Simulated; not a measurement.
# The potential step between two gates: graphene bilayer, AB

Two oppositely charged gates put a neutral stack in a displacement field D. The voltage between them is D/ε₀ times an electrical distance, shorter than the real one because the stack screens.

How it was computed: unnamed code, plane waves with PAW datasets (the program's set soft_2), PBE-D3(BJ); isolated slab, charged sheets 5 Å from the outer atoms behind model barriers, atoms held. Voltages count from the uncharged case.

| run | D/ε₀ (V/nm) | step in an electron's potential, upper less lower gate (eV) |
| --- | --- | --- |
| run 1 | −1.810 | −1.590 |
| run 2 | 0.000 | 0.000 |
| run 3 | 0.905 | 0.793 |
| run 4 | 1.810 | 1.590 |
| run 5 | 2.714 | 2.385 |
| run 6 | 3.619 | ? |

**Question.** What value belongs in the row marked “?”, and how far can the other rows tell?

A least-squares line through the 5 rows shown has slope 0.8786 and intercept −0.0003; no row lies more than 0.002 eV off it. The size of the slope, 0.879 nm, is the electrical distance; the sheets are 1.340 nm apart, and screening reaches beyond the outer atoms. At 3.619 it gives 0.8786 × 3.619 + (−0.0003) = 3.179 eV, beyond the rows fitted. Rounding and scatter of the rows alone allow about ±0.002 eV there.

The run itself gives 3.175 eV: a miss of −0.004 eV, or 0.1 % of the value. Screening stays linear to within 1 % over this range.

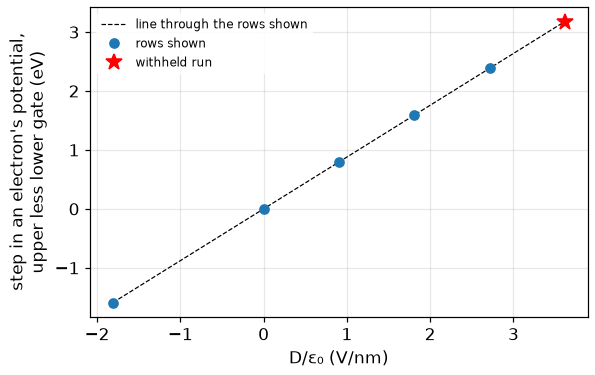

The fit and the withheld run.

**Limits.** The gates are model sheets, not atoms.

Measured cost of this study's runs, whether or not they are used above (PBE-D3(BJ), C, 4 atoms, cutoff 420 eV), all on 4 threads of Intel Xeon at 2.50GHz (Skylake/Cascade Lake), shared host:

| run | k-mesh | runs | wall time |
| --- | --- | --- | --- |
| cell relaxation | 18×18×1 | 1 | 24 s |
| SCF, bands and DOS | 66×66×1 | 3 | 74 to 89 s each |
| SCF and bands | 66×66×1 | 3 | 82 to 90 s each |
